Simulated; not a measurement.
**Molecular dynamics of Ru18Au (part 1 of 5)**

Ru18Au (slab, 19 atoms in the cell), computed with DFT PBE, scalar-relativistic, plane waves, PAW, no spin polarisation.

The input holds or restrains some coordinates. It belongs to a series of runs on one base structure; here: dynamics from the start.

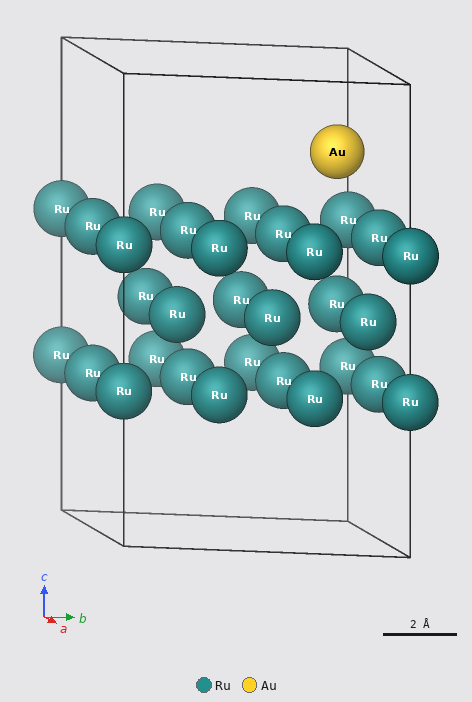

*The starting structure (spheres-only view of the cell of the calculation, with the vacuum cut short, seen slightly off an axis). An atom can appear more than once, as a periodic image.*

Input file
```yaml
crystal:
  lattice:
    - [5.4, 0.0, 0.0]
    - [4.05, 7.014806, 0.0]
    - [0.0, 0.0, 16.2768]
  atoms:
    - { symbol: Ru, position: [0.0, 0.0, 0.0614371] }
    - { symbol: Ru, position: [0.5, 0.0, 0.0614371] }
    - { symbol: Ru, position: [0.0, 0.3333333, 0.0614371] }
    - { symbol: Ru, position: [0.5, 0.3333333, 0.0614371] }
    - { symbol: Ru, position: [0.0, 0.6666667, 0.0614371] }
    - { symbol: Ru, position: [0.5, 0.6666667, 0.0614371] }
    - { symbol: Ru, position: [-0.16825583, 0.22280114, 0.18838186] }
    - { symbol: Ru, position: [0.33375173, 0.22260805, 0.18860493] }
    - { symbol: Ru, position: [-0.16562823, 0.55447333, 0.18958186] }
    - { symbol: Ru, position: [0.33355948, 0.5549149, 0.18935967] }
    - { symbol: Ru, position: [-0.16793206, 0.88962411, 0.18855834] }
    - { symbol: Ru, position: [0.33385758, 0.88809888, 0.18857695] }
    - { symbol: Ru, position: [0.00063251, 0.0010085, 0.31570969] }
    - { symbol: Ru, position: [0.49612276, 0.00153021, 0.31594867] }
    - { symbol: Ru, position: [-0.00072864, 0.33393663, 0.31632361] }
    - { symbol: Ru, position: [0.49946973, 0.33377907, 0.31582922] }
    - { symbol: Ru, position: [7.677e-05, 0.66579547, 0.31656508] }
    - { symbol: Ru, position: [0.50104878, 0.66563462, 0.31657865] }
    - { symbol: Au, position: [0.33080947, 0.89062378, 0.45281561] }
basis:
  ecutwfc: 420.0
kpoints:
  mp_grid: { grid: [2, 2, 1] }
hamiltonian:
  xc: pbe
scf:
  occupations: { method: fermi_dirac, width: 0.1 }
  lower_state_search: "off"
md:
  timestep: 4.5
  n_steps: 270
  ensemble: nvt_langevin
  temperature: 500.0
  initial_velocities: maxwell_boltzmann
  seed: 694571
  friction: 0.01
  constraints: [{ sites: [0, 1, 2, 3, 4, 5] }]
```

Run as:
```bash
dft run input.yaml --threads 4 --pin off --max-ram 10240MiB --backend cpu --events-out ev --progress --plain --runs-dir out
```

The program's output
```
Warning: md: disabling space-group detection — thermal motion breaks the input geometry's symmetry, so no spatial operation reduces the k-mesh or symmetrises the density; time reversal is kept, so that k and −k are solved as one point where they differ and the mesh holds both, and exact exchange and, on two spinor components, a DFT+U term hold to it where the run has them: on two components no moment then forms, and a state that bears one, which a typed moment (crystal.atoms[].spin; refused beside efield: under a hybrid functional) reaches, can lie lower, under hf by electronvolts; crystal.symmetry.detect: false (a key that needs symmetry detection or time reversal refuses this as the deck is read) with time_reversal: false beside it drops time reversal too
Engine: dft, x86_64-unknown-linux-gnu
Pseudopotentials: kind: paw
Pseudopotential: Ru, paw, valence charge 16, recommended cutoff 420 eV (normal), Ru.paw
Pseudopotential: Au, paw, valence charge 19, recommended cutoff 420 eV (normal), Au.paw
Functional definition: PBE
  parameter kappa = 0.804
  parameter beta = 0.06672455060314922
  exchange = pbe_x(kappa = kappa, mu = beta*pi^2/3)
  correlation = pbe_c(beta = beta)
Crystal: 19 atoms, lattice volume = 616.564 Å³
Basis set: ecut = 420 eV, 12037 PW (Γ), exchange–correlation on 80×120×240 points (8 copies of the dense FFT grid, shifted against one another)
Bands: 185, of which v1, the nominal top of the filled ones, is band 154 counted from 1 (153 counted from 0)
Symmetry: 1 space group operations
k-points: 4
Non-local potential: Ru, projectors of the file, l = 0: 3, l = 1: 2, l = 2: 2, l = 3: 1
Non-local potential: Au, projectors of the file, l = 0: 3, l = 1: 2, l = 2: 2, l = 3: 1
PAW form: soft (Blöchl's): semilocal exchange-correlation on the pseudo side does not see the compensation charge
PAW one-centre angular grid: Ru, 590 points (default); XC on 64 Gauss nodes
PAW one-centre angular grid: Au, 590 points (default); XC on 64 Gauss nodes
Initial density: superposition of atomic densities (neutral atoms: chi_scale 0, normalization atom), corrected by the library's trained network
Initial wavefunctions: pseudopotential atomic-orbital guess
Functional: x = pbe(κ = 0.804, μ = 0.2195149727645171), c = pbe(β = 0.06672455060314922)
SCF iter   1: F=—  HF=-118954.786594 eV  |F-HF|=—  |Δ(HF+E_count)|=         —  Δρ=1.52e-2  dr2=4.65e0  ethr=1.77e-3  ⟨swp⟩=7.5  Hψ=3068  notcnv=0  defer=1
preconditioner: auto → LDOS  [metal: Δε(μ)=0.053 eV  Ē_g=4.512 eV  σ=0.100 eV  W_gap=0.13  n_scr=146 (ndim 8)  ℏωp=18.6 eV  f_vac=0.495  D(μ)=13.90/eV (n_scr^D=90)  β→1.0]
SCF iter   2: F=—  HF=-118954.739495 eV  |F-HF|=—  |Δ(HF+E_count)|=   4.71e-2  Δρ=1.32e-2  dr2=4.50e0  ethr=1.51e-3  ⟨swp⟩=2.0  Hψ=920  notcnv=0  defer=5
SCF iter   3: F=—  HF=-118954.588729 eV  |F-HF|=—  |Δ(HF+E_count)|=   1.51e-1  Δρ=2.12e-3  dr2=1.20e-1  ethr=1.46e-3  ⟨swp⟩=2.0  Hψ=802  notcnv=0  defer=5
SCF iter   4: F=—  HF=-118954.586409 eV  |F-HF|=—  |Δ(HF+E_count)|=   2.32e-3  Δρ=5.92e-4  dr2=3.44e-3  ethr=3.92e-5  ⟨swp⟩=1.8  Hψ=966  notcnv=0  defer=5
SCF iter   5: F=—  HF=-118954.586218 eV  |F-HF|=—  |Δ(HF+E_count)|=   1.92e-4  Δρ=1.79e-4  dr2=4.33e-4  ethr=1.12e-6  ⟨swp⟩=2.5  Hψ=1235  notcnv=0  defer=5
SCF iter   6: F=—  HF=-118954.586230 eV  |F-HF|=—  |Δ(HF+E_count)|=   1.29e-5  Δρ=8.13e-5  dr2=1.17e-4  ethr=1.41e-7  ⟨swp⟩=2.2  Hψ=1079  notcnv=0  defer=5
SCF iter   7: F=—  HF=-118954.586202 eV  |F-HF|=—  |Δ(HF+E_count)|=   2.85e-5  Δρ=3.22e-5  dr2=9.95e-6  ethr=3.83e-8  ⟨swp⟩=3.0  Hψ=1248  notcnv=0  defer=5
SCF iter   8: F=—  HF=-118954.586758 eV  |F-HF|=—  |Δ(HF+E_count)|=   5.56e-4  Δρ=1.33e-5  dr2=1.98e-6  ethr=3.24e-9  ⟨swp⟩=3.0  Hψ=1250  notcnv=0  defer=5
SCF iter   9: F=—  HF=-118954.586758 eV  |F-HF|=—  |Δ(HF+E_count)|=   1.30e-7  Δρ=4.83e-6  dr2=2.27e-7  ethr=6.46e-10  ⟨swp⟩=2.2  Hψ=1209  notcnv=0  defer=5
SCF iter  10: F=—  HF=-118954.586758 eV  |F-HF|=—  |Δ(HF+E_count)|=   9.82e-9  Δρ=1.65e-6  dr2=2.07e-8  ethr=7.39e-11  ⟨swp⟩=3.8  Hψ=1672  notcnv=0  defer=5
SCF iter  11: F=-118954.586758 eV  HF=-118954.586758 eV  |F-HF|=2.62e-10  |Δ(HF+E_count)|=   4.63e-9  Δρ=6.73e-7  dr2=5.65e-9  ethr=6.19e-12  ⟨swp⟩=5.0  Hψ=2439  notcnv=0
SCF 1 converged in 11 iterations: F = -118954.586758 eV  dr2 = 5.65e-9
  greatest PAW one-centre occupation: 1.000 electrons in one spin orbital (limit 2), on the Au atom at site 18 (counted from 0), in its partial waves of l = 0
md step     0: t =     0.00 fs  T =   500.0 K  F+E_penalty+E_count = -118954.58675828 eV  E_kin = 0.840190 eV  (11 SCF iters)
Initial density: handed on by an earlier stage of this run
Initial wavefunctions: those handed on with the density
iter 1 solved again at ethr=3.65e-6 eV; its pass at ethr=3.10e-3 eV (dr2=1.12e-2 eV) is discarded
SCF iter   1: F=—  HF=-118954.567023 eV  |F-HF|=—  |Δ(HF+E_count)|=         —  Δρ=1.52e-3  dr2=1.08e-2  ethr=3.65e-6  ⟨swp⟩=2.2  Hψ=4158  notcnv=0
preconditioner: auto → LDOS  [metal: Δε(μ)=0.058 eV  Ē_g=4.507 eV  σ=0.100 eV  W_gap=0.14  n_scr=146 (ndim 8)  ℏωp=18.6 eV  f_vac=0.494  D(μ)=15.49/eV (n_scr^D=102)  β→1.0]
SCF iter   2: F=—  HF=-118954.566361 eV  |F-HF|=—  |Δ(HF+E_count)|=   6.62e-4  Δρ=8.30e-4  dr2=5.45e-3  ethr=3.50e-6  ⟨swp⟩=2.0  Hψ=1264  notcnv=0
SCF iter   3: F=—  HF=-118954.565360 eV  |F-HF|=—  |Δ(HF+E_count)|=   1.00e-3  Δρ=2.00e-4  dr2=4.52e-4  ethr=1.77e-6  ⟨swp⟩=2.0  Hψ=1102  notcnv=0
SCF iter   4: F=—  HF=-118954.565311 eV  |F-HF|=—  |Δ(HF+E_count)|=   4.87e-5  Δρ=6.33e-5  dr2=4.15e-5  ethr=1.47e-7  ⟨swp⟩=3.5  Hψ=1578  notcnv=0
SCF iter   5: F=—  HF=-118954.565280 eV  |F-HF|=—  |Δ(HF+E_count)|=   3.20e-5  Δρ=1.51e-5  dr2=1.31e-6  ethr=1.35e-8  ⟨swp⟩=2.2  Hψ=1071  notcnv=0
SCF iter   6: F=—  HF=-118954.565858 eV  |F-HF|=—  |Δ(HF+E_count)|=   5.79e-4  Δρ=6.17e-6  dr2=3.86e-7  ethr=4.27e-10  ⟨swp⟩=3.5  Hψ=1610  notcnv=0
SCF iter   7: F=—  HF=-118954.565858 eV  |F-HF|=—  |Δ(HF+E_count)|=   1.53e-7  Δρ=2.22e-6  dr2=4.25e-8  ethr=1.26e-10  ⟨swp⟩=2.0  Hψ=1063  notcnv=0
SCF iter   8: F=-118954.565858 eV  HF=-118954.565858 eV  |F-HF|=2.14e-9  |Δ(HF+E_count)|=   2.70e-8  Δρ=9.47e-7  dr2=9.62e-9  ethr=6.19e-12  ⟨swp⟩=5.0  Hψ=2634  notcnv=0
SCF 2 converged in 8 iterations: F = -118954.565858 eV  dr2 = 9.62e-9
md step     1: t =     4.50 fs  T =   391.4 K  F+E_penalty+E_count = -118954.56585833 eV  E_kin = 0.657776 eV  (8 SCF iters)
[... from here on the SCF iterations and repeated set-up lines of each step are left out, up to the last step ...]
md step     2: t =     9.00 fs  T =   372.0 K  F+E_penalty+E_count = -118954.51265625 eV  E_kin = 0.625029 eV  (8 SCF iters)
md step     3: t =    13.50 fs  T =   380.4 K  F+E_penalty+E_count = -118954.42786810 eV  E_kin = 0.639267 eV  (8 SCF iters)
md step     4: t =    18.00 fs  T =   309.6 K  F+E_penalty+E_count = -118954.32160158 eV  E_kin = 0.520212 eV  (8 SCF iters)
md step     5: t =    22.50 fs  T =   291.9 K  F+E_penalty+E_count = -118954.21172032 eV  E_kin = 0.490584 eV  (7 SCF iters)
md step     6: t =    27.00 fs  T =   231.7 K  F+E_penalty+E_count = -118954.10851846 eV  E_kin = 0.389347 eV  (6 SCF iters)
md step     7: t =    31.50 fs  T =   199.6 K  F+E_penalty+E_count = -118954.02449906 eV  E_kin = 0.335333 eV  (6 SCF iters)
md step     8: t =    36.00 fs  T =   163.2 K  F+E_penalty+E_count = -118953.96898373 eV  E_kin = 0.274295 eV  (6 SCF iters)
md step     9: t =    40.50 fs  T =   202.0 K  F+E_penalty+E_count = -118953.93927286 eV  E_kin = 0.339398 eV  (6 SCF iters)
md step    10: t =    45.00 fs  T =   226.2 K  F+E_penalty+E_count = -118953.92962377 eV  E_kin = 0.380059 eV  (7 SCF iters)
md step    11: t =    49.50 fs  T =   212.1 K  F+E_penalty+E_count = -118953.94502147 eV  E_kin = 0.356442 eV  (7 SCF iters)
md step    12: t =    54.00 fs  T =   280.3 K  F+E_penalty+E_count = -118953.97880607 eV  E_kin = 0.470959 eV  (6 SCF iters)
md step    13: t =    58.50 fs  T =   320.4 K  F+E_penalty+E_count = -118954.00489742 eV  E_kin = 0.538394 eV  (6 SCF iters)
md step    14: t =    63.00 fs  T =   358.5 K  F+E_penalty+E_count = -118954.01190641 eV  E_kin = 0.602489 eV  (6 SCF iters)
md step    15: t =    67.50 fs  T =   422.6 K  F+E_penalty+E_count = -118954.01168989 eV  E_kin = 0.710064 eV  (7 SCF iters)
md step    16: t =    72.00 fs  T =   428.0 K  F+E_penalty+E_count = -118954.00996288 eV  E_kin = 0.719148 eV  (6 SCF iters)
md step    17: t =    76.50 fs  T =   346.3 K  F+E_penalty+E_count = -118954.00608298 eV  E_kin = 0.581930 eV  (6 SCF iters)
md step    18: t =    81.00 fs  T =   368.2 K  F+E_penalty+E_count = -118954.01024877 eV  E_kin = 0.618648 eV  (7 SCF iters)
md step    19: t =    85.50 fs  T =   403.7 K  F+E_penalty+E_count = -118954.02639210 eV  E_kin = 0.678374 eV  (7 SCF iters)
md step    20: t =    90.00 fs  T =   390.3 K  F+E_penalty+E_count = -118954.04872579 eV  E_kin = 0.655883 eV  (8 SCF iters)
md step    21: t =    94.50 fs  T =   424.4 K  F+E_penalty+E_count = -118954.06406218 eV  E_kin = 0.713173 eV  (7 SCF iters)
md step    22: t =    99.00 fs  T =   454.1 K  F+E_penalty+E_count = -118954.06289438 eV  E_kin = 0.763098 eV  (6 SCF iters)
md step    23: t =   103.50 fs  T =   521.2 K  F+E_penalty+E_count = -118954.04543749 eV  E_kin = 0.875809 eV  (7 SCF iters)
md step    24: t =   108.00 fs  T =   528.5 K  F+E_penalty+E_count = -118954.01647288 eV  E_kin = 0.888084 eV  (7 SCF iters)
md step    25: t =   112.50 fs  T =   574.3 K  F+E_penalty+E_count = -118953.97677428 eV  E_kin = 0.964995 eV  (6 SCF iters)
md step    26: t =   117.00 fs  T =   536.6 K  F+E_penalty+E_count = -118953.90964924 eV  E_kin = 0.901659 eV  (7 SCF iters)
md step    27: t =   121.50 fs  T =   498.2 K  F+E_penalty+E_count = -118953.81925036 eV  E_kin = 0.837136 eV  (6 SCF iters)
md step    28: t =   126.00 fs  T =   501.6 K  F+E_penalty+E_count = -118953.71344541 eV  E_kin = 0.842903 eV  (6 SCF iters)
md step    29: t =   130.50 fs  T =   461.5 K  F+E_penalty+E_count = -118953.60944674 eV  E_kin = 0.775467 eV  (6 SCF iters)
md step    30: t =   135.00 fs  T =   454.6 K  F+E_penalty+E_count = -118953.52533091 eV  E_kin = 0.763872 eV  (8 SCF iters)
md step    31: t =   139.50 fs  T =   400.4 K  F+E_penalty+E_count = -118953.46476347 eV  E_kin = 0.672753 eV  (7 SCF iters)
md step    32: t =   144.00 fs  T =   422.6 K  F+E_penalty+E_count = -118953.43468356 eV  E_kin = 0.710064 eV  (6 SCF iters)
md step    33: t =   148.50 fs  T =   434.6 K  F+E_penalty+E_count = -118953.43357128 eV  E_kin = 0.730356 eV  (6 SCF iters)
md step    34: t =   153.00 fs  T =   473.1 K  F+E_penalty+E_count = -118953.45556320 eV  E_kin = 0.795014 eV  (6 SCF iters)
md step    35: t =   157.50 fs  T =   443.2 K  F+E_penalty+E_count = -118953.49196325 eV  E_kin = 0.744691 eV  (6 SCF iters)
md step    36: t =   162.00 fs  T =   472.5 K  F+E_penalty+E_count = -118953.53063199 eV  E_kin = 0.793967 eV  (6 SCF iters)
md step    37: t =   166.50 fs  T =   477.8 K  F+E_penalty+E_count = -118953.57502774 eV  E_kin = 0.802889 eV  (7 SCF iters)
md step    38: t =   171.00 fs  T =   648.3 K  F+E_penalty+E_count = -118953.62526823 eV  E_kin = 1.089344 eV  (6 SCF iters)
md step    39: t =   175.50 fs  T =   722.8 K  F+E_penalty+E_count = -118953.65382414 eV  E_kin = 1.214624 eV  (6 SCF iters)
md step    40: t =   180.00 fs  T =   722.0 K  F+E_penalty+E_count = -118953.66089728 eV  E_kin = 1.213271 eV  (8 SCF iters)
md step    41: t =   184.50 fs  T =   666.2 K  F+E_penalty+E_count = -118953.66615740 eV  E_kin = 1.119543 eV  (6 SCF iters)
md step    42: t =   189.00 fs  T =   598.8 K  F+E_penalty+E_count = -118953.67308733 eV  E_kin = 1.006160 eV  (6 SCF iters)
md step    43: t =   193.50 fs  T =   640.9 K  F+E_penalty+E_count = -118953.68514127 eV  E_kin = 1.076877 eV  (7 SCF iters)
md step    44: t =   198.00 fs  T =   706.2 K  F+E_penalty+E_count = -118953.70444037 eV  E_kin = 1.186724 eV  (6 SCF iters)
md step    45: t =   202.50 fs  T =   722.4 K  F+E_penalty+E_count = -118953.73179287 eV  E_kin = 1.213831 eV  (7 SCF iters)
md step    46: t =   207.00 fs  T =   655.9 K  F+E_penalty+E_count = -118953.76179220 eV  E_kin = 1.102199 eV  (6 SCF iters)
md step    47: t =   211.50 fs  T =   624.5 K  F+E_penalty+E_count = -118953.78218434 eV  E_kin = 1.049417 eV  (7 SCF iters)
md step    48: t =   216.00 fs  T =   642.7 K  F+E_penalty+E_count = -118953.80016914 eV  E_kin = 1.079976 eV  (6 SCF iters)
md step    49: t =   220.50 fs  T =   584.6 K  F+E_penalty+E_count = -118953.81552303 eV  E_kin = 0.982287 eV  (6 SCF iters)
md step    50: t =   225.00 fs  T =   595.1 K  F+E_penalty+E_count = -118953.81703163 eV  E_kin = 0.999980 eV  (8 SCF iters)
md step    51: t =   229.50 fs  T =   571.9 K  F+E_penalty+E_count = -118953.80442610 eV  E_kin = 0.960951 eV  (7 SCF iters)
md step    52: t =   234.00 fs  T =   598.7 K  F+E_penalty+E_count = -118953.77328362 eV  E_kin = 1.006043 eV  (6 SCF iters)
md step    53: t =   238.50 fs  T =   566.5 K  F+E_penalty+E_count = -118953.72129027 eV  E_kin = 0.951967 eV  (7 SCF iters)
md step    54: t =   243.00 fs  T =   578.1 K  F+E_penalty+E_count = -118953.65264268 eV  E_kin = 0.971390 eV  (6 SCF iters)
md step    55: t =   247.50 fs  T =   474.7 K  F+E_penalty+E_count = -118953.56557131 eV  E_kin = 0.797685 eV  (6 SCF iters)
md step    56: t =   252.00 fs  T =   387.8 K  F+E_penalty+E_count = -118953.49107408 eV  E_kin = 0.651621 eV  (7 SCF iters)
md step    57: t =   256.50 fs  T =   311.7 K  F+E_penalty+E_count = -118953.44239530 eV  E_kin = 0.523806 eV  (7 SCF iters)
md step    58: t =   261.00 fs  T =   299.4 K  F+E_penalty+E_count = -118953.41264055 eV  E_kin = 0.503067 eV  (6 SCF iters)
md step    59: t =   265.50 fs  T =   318.3 K  F+E_penalty+E_count = -118953.40758688 eV  E_kin = 0.534784 eV  (6 SCF iters)
md step    60: t =   270.00 fs  T =   315.0 K  F+E_penalty+E_count = -118953.43054710 eV  E_kin = 0.529371 eV  (8 SCF iters)
md step    61: t =   274.50 fs  T =   353.3 K  F+E_penalty+E_count = -118953.48866947 eV  E_kin = 0.593725 eV  (7 SCF iters)
md step    62: t =   279.00 fs  T =   359.4 K  F+E_penalty+E_count = -118953.57415948 eV  E_kin = 0.603900 eV  (6 SCF iters)
md step    63: t =   283.50 fs  T =   403.2 K  F+E_penalty+E_count = -118953.66950011 eV  E_kin = 0.677505 eV  (6 SCF iters)
md step    64: t =   288.00 fs  T =   438.9 K  F+E_penalty+E_count = -118953.76133187 eV  E_kin = 0.737583 eV  (6 SCF iters)
md step    65: t =   292.50 fs  T =   489.0 K  F+E_penalty+E_count = -118953.83780000 eV  E_kin = 0.821711 eV  (7 SCF iters)
md step    66: t =   297.00 fs  T =   517.2 K  F+E_penalty+E_count = -118953.89692239 eV  E_kin = 0.869064 eV  (6 SCF iters)
md step    67: t =   301.50 fs  T =   547.5 K  F+E_penalty+E_count = -118953.92968166 eV  E_kin = 0.919951 eV  (7 SCF iters)
md step    68: t =   306.00 fs  T =   536.8 K  F+E_penalty+E_count = -118953.92618608 eV  E_kin = 0.902013 eV  (6 SCF iters)
md step    69: t =   310.50 fs  T =   543.0 K  F+E_penalty+E_count = -118953.88880502 eV  E_kin = 0.912517 eV  (7 SCF iters)
md step    70: t =   315.00 fs  T =   557.6 K  F+E_penalty+E_count = -118953.83059292 eV  E_kin = 0.936952 eV  (8 SCF iters)
md step    71: t =   319.50 fs  T =   473.3 K  F+E_penalty+E_count = -118953.75821822 eV  E_kin = 0.795297 eV  (6 SCF iters)
md step    72: t =   324.00 fs  T =   458.0 K  F+E_penalty+E_count = -118953.68246115 eV  E_kin = 0.769579 eV  (7 SCF iters)
md step    73: t =   328.50 fs  T =   418.8 K  F+E_penalty+E_count = -118953.62366751 eV  E_kin = 0.703694 eV  (7 SCF iters)
md step    74: t =   333.00 fs  T =   372.1 K  F+E_penalty+E_count = -118953.57741172 eV  E_kin = 0.625260 eV  (6 SCF iters)
md step    75: t =   337.50 fs  T =   369.7 K  F+E_penalty+E_count = -118953.55807568 eV  E_kin = 0.621229 eV  (6 SCF iters)
md step    76: t =   342.00 fs  T =   369.3 K  F+E_penalty+E_count = -118953.57753530 eV  E_kin = 0.620498 eV  (7 SCF iters)
md step    77: t =   346.50 fs  T =   380.7 K  F+E_penalty+E_count = -118953.62175243 eV  E_kin = 0.639758 eV  (7 SCF iters)
md step    78: t =   351.00 fs  T =   430.8 K  F+E_penalty+E_count = -118953.69608940 eV  E_kin = 0.723864 eV  (7 SCF iters)
```

The PBE dynamics run behind this (19 atoms in its input) took 28 min (wall time) on 4 threads of Intel Xeon Platinum 8259CL (Skylake/Cascade Lake), with a peak memory of 2.5 GiB. The host was shared, and the program was a development build.
